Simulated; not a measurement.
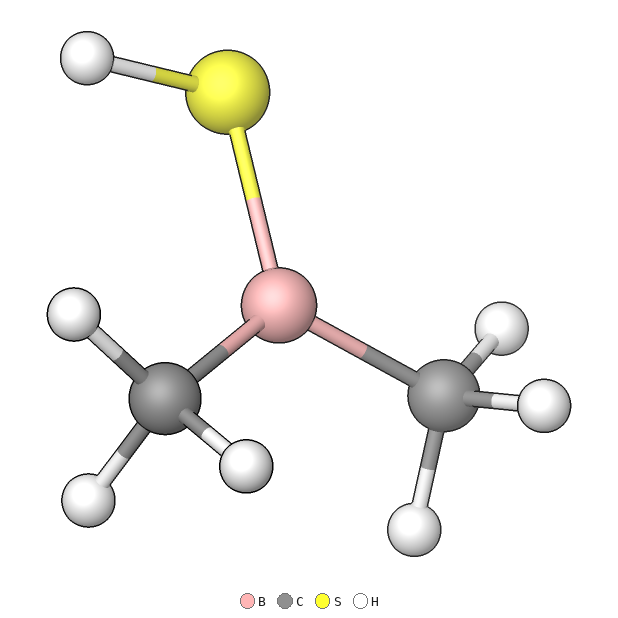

The computed structure is the end point of a PBE0-D4/def2-TZVP optimisation. Method: RKS B3LYP-D4/def2-TZVPP.

What is the dispersion correction?

−31.8 kJ/mol.

Time and hardware: the B3LYP-D4/def2-TZVPP run behind this (11 atoms in its input) needed 1.6 s of wall time on 4 threads of Arm Neoverse V2. The host was shared, so the time is rough. The program was a development build.
